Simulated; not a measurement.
# CH8B3NSi: single point from an input written key by key

A script is to give a single point from an input written key by key; the system is CH8B3NSi. SMILES: BBBC(=N)[SiH3].

Computed with the Python package of the program. Level of theory: B3LYP/cc-pVDZ.

### 1 Starting point

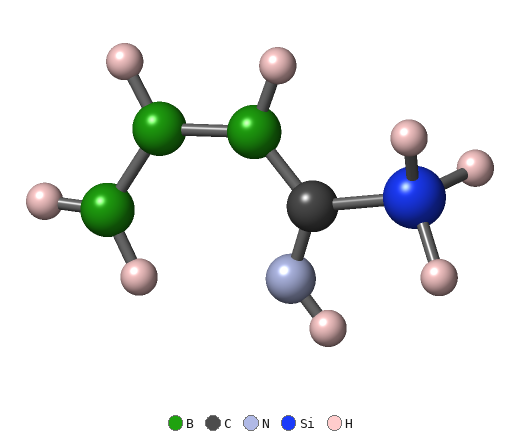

The structure that the script starts from, seen from a chosen angle (boron green, carbon dark grey, nitrogen light blue, silicon blue, hydrogen pink).

No structure file is read: the coordinates are typed or built in the script.

### 2 The script

The input, ch8b3nsi.py:

```python
'''CH8B3NSi through the session interface.'''

import dft as az
import numpy as np

DECK = '''
crystal:
  periodic: [false, false, false]
  atoms:
    - { symbol: B, position_ang: [-1.2649, -2.1761, 1.3865] }
    - { symbol: B, position_ang: [-0.1063, -1.0879, 1.8243] }
    - { symbol: B, position_ang: [0.529, 0.0937, 0.8267] }
    - { symbol: C, position_ang: [0.1535, 0.455, -0.6183] }
    - { symbol: 'N', position_ang: [-0.948, -0.1351, -1.1423] }
    - { symbol: Si, position_ang: [0.9687, 1.7892, -1.5485] }
    - { symbol: H, position_ang: [-1.7514, -2.1174, 0.2953] }
    - { symbol: H, position_ang: [-1.6607, -2.916, 2.1443] }
    - { symbol: H, position_ang: [0.3448, -1.1832, 2.9559] }
    - { symbol: H, position_ang: [1.4659, 0.7088, 1.3164] }
    - { symbol: H, position_ang: [-1.3022, 0.1124, -2.0457] }
    - { symbol: H, position_ang: [0.3992, 3.0865, -1.1966] }
    - { symbol: H, position_ang: [2.3436, 1.7961, -1.1941] }
    - { symbol: H, position_ang: [0.8161, 1.5447, -2.9749] }
basis:
  gaussian: { orbitals: cc-pVDZ }
hamiltonian:
  xc: b3lyp
output:
  forces: true
'''


def main() -> None:
    session = az.Session.from_yaml(DECK)
    rep = session.plan(threads=1).execute().report

    print('reference energy %16.6f eV' % rep['reference_energy_ev'])
    print('total energy     %16.6f eV' % rep['free_energy_ev'])
    print('occupied orbitals outside the frozen core (up, down):', rep['n_occupied'], ' frozen:', rep['n_frozen'], ' virtual:', rep['n_virtual'])
    symbols = ['B', 'B', 'B', 'C', 'N', 'Si', 'H', 'H', 'H', 'H', 'H', 'H', 'H', 'H']
    field = rep['mean_field']
    print('<S^2> =', round(abs(field['state']['spin_squared']), 4), ' all-electron relativity setting:', field['relativity'])
    print('passes:', field['passes'])
    if 'symmetry' in field:
        print('occupied orbitals by irrep:', field['symmetry']['occupied'])

    forces = np.array(rep['forces_ev_ang'])
    print('largest force', round(float(np.linalg.norm(forces, axis=1).max()), 4), 'eV/A, rms', round(float(np.sqrt((forces ** 2).mean())), 4))
    charges = rep['charge_distribution']
    print('dipole moment', round(4.803205 * float(np.linalg.norm(charges['dipole_moment_e_ang'])), 3), 'D')
    print('Mulliken:', [(s, round(q, 3)) for s, q in zip(symbols, charges['mulliken_charges_e'])])


if __name__ == '__main__':
    main()
```

### 3 The run

On the command line:

```bash
$ python ch8b3nsi.py
```

Output:

```text
reference energy    -12559.504627 eV
total energy        -12559.504627 eV
occupied orbitals outside the frozen core (up, down): [25, 25]  frozen: 0  virtual: [103, 103]
<S^2> = 0.0  all-electron relativity setting: none
passes: {'evaluations': 15, 'products': 14}
occupied orbitals by irrep: [{'A': 25}, {'A': 25}]
largest force 4.479 eV/A, rms 1.1526
dipole moment 1.712 D
Mulliken: [('B', 0.074), ('B', 0.054), ('B', 0.09), ('C', -0.048), ('N', -0.108), ('Si', 0.275), ('H', -0.017), ('H', -0.066), ('H', -0.062), ('H', -0.041), ('H', 0.081), ('H', -0.069), ('H', -0.079), ('H', -0.083)]
```

Wall time 8.1 s (1 thread of Arm Neoverse V1, shared host); peak memory 0.33 GiB.

### 4 The run's own record

From the engine's report, whether the script printed it or not:

| item | value |
| --- | --- |
| SCF cycles in all | 18 |
| orbitals | 128 |
| total energy (eV) | -12559.50463 |

### 5 Results

| quantity | value |
| --- | --- |
| total energy | -12559.5046 eV |
| largest force | 4.479 eV/Å |
| dipole moment | 1.71 D |

Forces reach 4.48 eV/Å, so the atoms aren't at rest. Caveats:
- The geometry is a force-field or estimated start, not a minimum of this method, and the basis set is short of its limit.
- b3lyp holds the VWN-RPA fit, as in Gaussian; the form of ORCA and Turbomole is b3lyp5.
